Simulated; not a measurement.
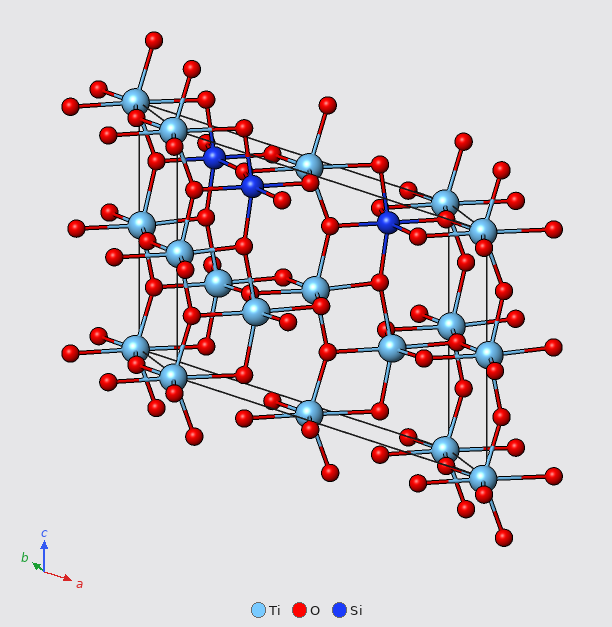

Structure drawing (ball-and-stick), viewed slightly off an axis. The lines enclose the conventional unit cell; boundary atoms appear with their images. Some atoms of the next cells are drawn as well.

Ti₃SiO₈, space group Cm (No. 8), a = 10.102 Å, b = 3.713 Å, c = 7.363 Å, α = 90.00°, β = 111.42°, γ = 90.00°. Provenance: a structure type filled with these elements by a generator (whether the compound takes this form wasn't checked). Earlier steps of the study may have refined or changed the cell and positions. It went into a calculation with the program.

This one geometry was computed with an electronic-structure code (DFT, plane waves, PAW) at four levels of theory: r2SCAN, PBE0, HSE06 and PBE. It was relaxed beforehand with r2SCAN.

Which level gives the highest pressure at this volume, and what does that say about its equilibrium volume?

Highest: PBE (5.5 GPa), which points to the largest equilibrium volume. Lowest, with the smallest volume: PBE0 (-2.5 GPa) and HSE06 (-2.4 GPa). Levels within 0.5 GPa of each other can't be told apart.

How does the band gap change with the level of theory?

PBE: a gap of 2.11 eV, indirect; r2SCAN: a gap of 2.46 eV, indirect; HSE06: a gap of 3.62 eV, indirect; PBE0: a gap of 4.38 eV, indirect.

Collect the results in a table.

| level | cutoff (eV) | k-mesh of the run's cell | gap (eV) | pressure (GPa) |
| --- | --- | --- | --- | --- |
| r2SCAN | 500 | 8×8×4 | 2.46 | 0.0 |
| PBE0 | 420 | 4×4×2 | 4.38 | -2.5 |
| HSE06 | 420 | 4×4×2 | 3.62 | -2.4 |
| PBE | 420 | 8×8×4 | 2.11 | 5.5 |

Gaps are taken on the k-mesh, the band path or extra points of each run.

Wall times with 12 atoms in the input: PBE band structure, 29 s; r2SCAN single point, 32 s; PBE0 single point, 55 s; HSE06 single point, 1.8 min. They ran on one NVIDIA H100 GPU, with 2 threads of AMD EPYC 7R13 (Zen 3). This isn't a like-for-like benchmark. The hosts were shared with other jobs. The program was a development build.
